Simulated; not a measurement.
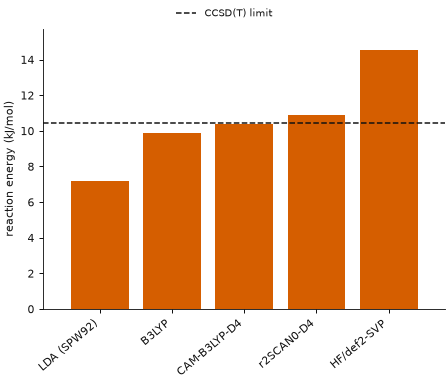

Electronic reaction energy of AlBSiH₆O (OB[SiH2][AlH2]) + BSiNH₆ (B[SiH2]N) → B₂SiH₆O (B[SiH2]BO) + AlSiNH₆ (N[SiH2][AlH2]) (SMILES in brackets) at several levels (functionals in def2-TZVPP unless a basis is named), isolated molecules at PBE0-D4 triple-zeta geometries, minima by their frequencies, no zero-point or thermal terms. The line is frozen-core CCSD(T) at the basis limit (MP2 extrapolated from triple and quadruple zeta, plus CCSD(T) less MP2 in a smaller set). No dispersion term is added to B3LYP. The distance of HF/def2-SVP to the limit includes basis error.

**Which level comes closest to the line (CCSD(T) limit), and which misses most?**

Closest CAM-B3LYP-D4 (10.4 kJ/mol), against 10.4 kJ/mol; farthest HF/def2-SVP (14.6 kJ/mol).

**Give the values.**

| level | kJ/mol | less CCSD(T) limit |
| --- | --- | --- |
| LDA (SPW92) | 7.2 | −3.3 |
| B3LYP | 9.9 | −0.6 |
| CAM-B3LYP-D4 | 10.4 | −0.1 |
| r2SCAN0-D4 | 10.9 | 0.5 |
| HF/def2-SVP | 14.6 | 4.1 |
| CCSD(T) limit | 10.4 | 0.0 |

Caveats: one conformer of each flexible molecule.
